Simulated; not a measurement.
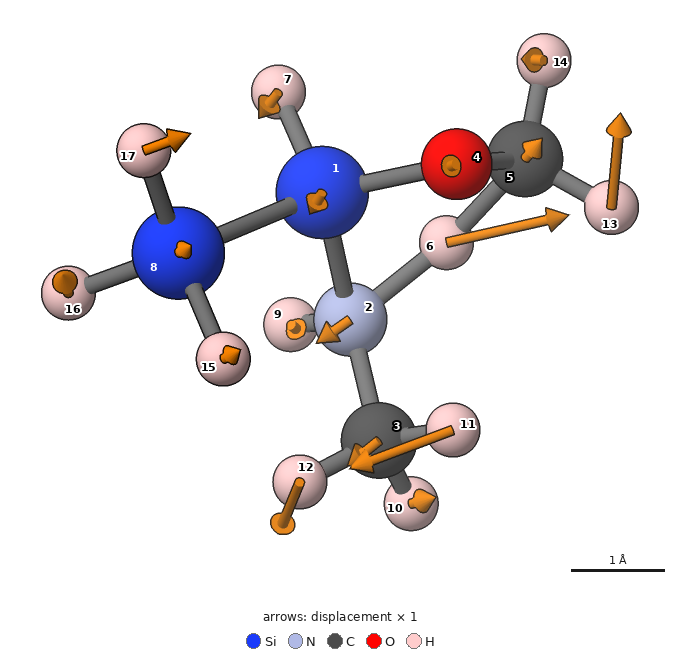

This is a relaxation of C₂H₁₁NOSi₂ (started from a transition state, displaced along its imaginary mode). The starting structure is drawn; orange arrows show the displacements, at their true length. The two geometries are superimposed by the best rigid fit.

The picture is a ball-and-stick view, seen at a tilt.

All numbers below come from an electronic-structure code, RKS PBE0-D4/def2-TZVP.

Input
```yaml
crystal:
  periodic: [false, false, false]
  atoms:
    - {symbol: Si, position_ang: [-0.281576, 0.879651, -0.244594]}
    - {symbol: N, position_ang: [0.576654, -0.619610, -0.804359]}
    - {symbol: C, position_ang: [0.476142, -1.829824, 0.008127]}
    - {symbol: O, position_ang: [0.551950, 1.350534, 1.075997]}
    - {symbol: C, position_ang: [1.905279, 1.277050, 0.431701]}
    - {symbol: H, position_ang: [1.555227, 0.242981, -0.462973]}
    - {symbol: H, position_ang: [-0.126968, 1.815816, -1.398264]}
    - {symbol: Si, position_ang: [-2.462730, 0.343440, 0.207719]}
    - {symbol: H, position_ang: [0.487843, -0.811707, -1.798084]}
    - {symbol: H, position_ang: [1.184440, -2.592250, -0.327331]}
    - {symbol: H, position_ang: [0.721586, -1.577630, 1.042171]}
    - {symbol: H, position_ang: [-0.530390, -2.257372, -0.009798]}
    - {symbol: H, position_ang: [2.565766, 0.829482, 1.176993]}
    - {symbol: H, position_ang: [2.199764, 2.325228, 0.270064]}
    - {symbol: H, position_ang: [-2.553182, -0.664957, 1.296127]}
    - {symbol: H, position_ang: [-3.017071, -0.253652, -1.036095]}
    - {symbol: H, position_ang: [-3.252630, 1.542720, 0.572798]}
basis:
  gaussian: {orbitals: def2-TZVP}
hamiltonian: {xc: pbe0, dispersion: d4}
relax: {f_tol: 0.005, max_steps: 200}
```

Which element moves most?

Answer. Hydrogen: up to 1.40 Å, against 0.49 Å for carbon.

What happened in the run?

Answer. After 26 accepted moves (28 points after the start) the energy has fallen by 2.329 eV. Largest force component: 2.2 eV/Å at the start, 0.0047 eV/Å at the end. The line search rejected the trial steps at points 6, 10 of the run, counted from 0. The atom that moves furthest after the best rigid fit is H6 (1.40 Å). By element the largest moves are H 1.40 Å, C 0.49 Å, N 0.47 Å, Si 0.36 Å, O 0.33 Å. Among the contacts that change: N2–H6 1.348 → 3.110 Å, Si1–H6 1.956 → 2.967 Å, Si1–C5 2.323 → 2.685 Å, C5–H6 1.411 → 1.096 Å. Among the angles between lasting bonds that change: Si1–O4–C5 95.7° → 122.6°, N2–Si1–O4 104.3° → 115.0°, O4–Si1–Si8 113.2° → 102.8°. Among other motions, groups turn about O4–C5 by about 40°.

The PBE0-D4/def2-TZVP run behind this (17 atoms in its input) took 56 s on one NVIDIA H100 GPU, with 3 threads (processor not recorded). The GPU was shared, and the program was a development build.
